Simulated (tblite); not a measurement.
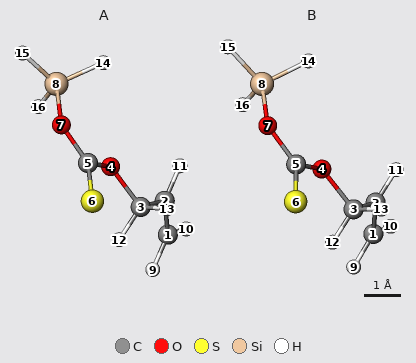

Two geometries of C4H8O2SSi, drawn at one scale. One is the start of a relaxation, the other its converged end. Style: ball-and-stick. Shown from a free direction.

All numbers below come from GFN2-xTB geometry optimisation, gas phase (tblite 0.8.0). 

Question: Which geometry has the lower energy?

Answer: Structure A is the relaxed one. After 85 geometry steps the energy has fallen by 6.22 kcal/mol. The largest move after the best rigid fit is that of H11, 0.26 Å. Largest moves by element: H 0.26 Å, C 0.16 Å, S 0.16 Å, O 0.12 Å, Si 0.07 Å. Among the contacts that change: C5–O7 1.348 → 1.305 Å, Si8–H15 1.493 → 1.452 Å, C5–S6 1.659 → 1.625 Å, O4–C5 1.358 → 1.331 Å. Among the angles between lasting bonds that change: O7–Si8–H15 109.3° → 97.5°, H15–Si8–H16 108.1° → 114.9°, H14–Si8–H15 108.6° → 114.7°. The run took 0.49 s on 1 thread of Arm Neoverse V2 (shared host).
